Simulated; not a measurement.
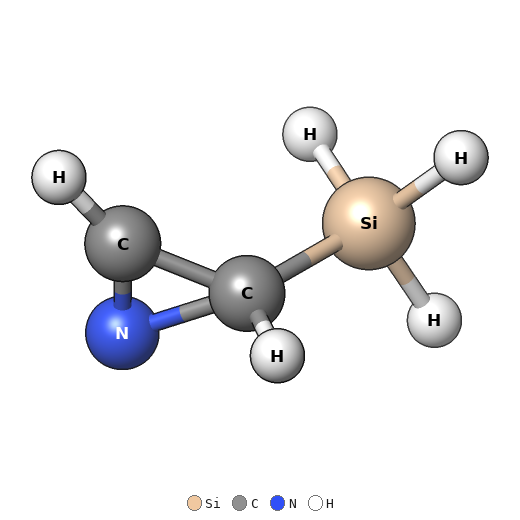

Rendered structure (ball-and-stick style).

Computed geometry: PBE0-D4/def2-TZVP optimisation. No frequency run is at hand to confirm it as a minimum.

Description:

Formula C2H5NSi. This geometry has C1 symmetry. Coordination, clear cases only: 1 Si tetrahedral.

Cost: the PBE0-D4/def2-TZVP run behind this (9 atoms in its input) took 38 s of wall time on 2 threads of Arm Neoverse V2. The host was shared, so the time is rough. The program was a development build.
